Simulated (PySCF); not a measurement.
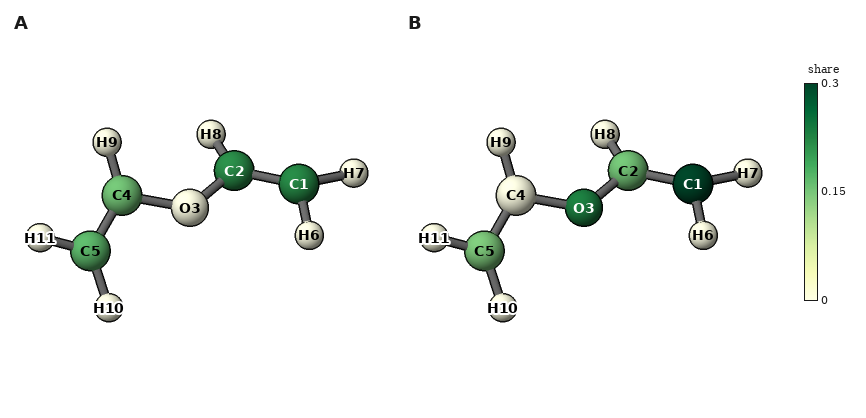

Each panel colours the atoms by their Löwdin share in one orbital (up to four of the largest shares; other atoms are shown as zero). Geometry: a distorted geometry made from a computed GFN2-xTB structure, not a minimum. Computed with B3LYP/def2-SVPD (PySCF 2.14.0).

The panels show the HOMO, LUMO, in some order. Which is which?

Answer. A: LUMO, −0.74 eV; C1 0.22, C2 0.21, C5 0.17, C4 0.15
B: HOMO, −6.21 eV; C1 0.30, O3 0.23, C2 0.15, C5 0.15

The TDDFT B3LYP/def2-SVPD run behind this (11 atoms in its input) took 11 s of wall time on one thread (processor not recorded).
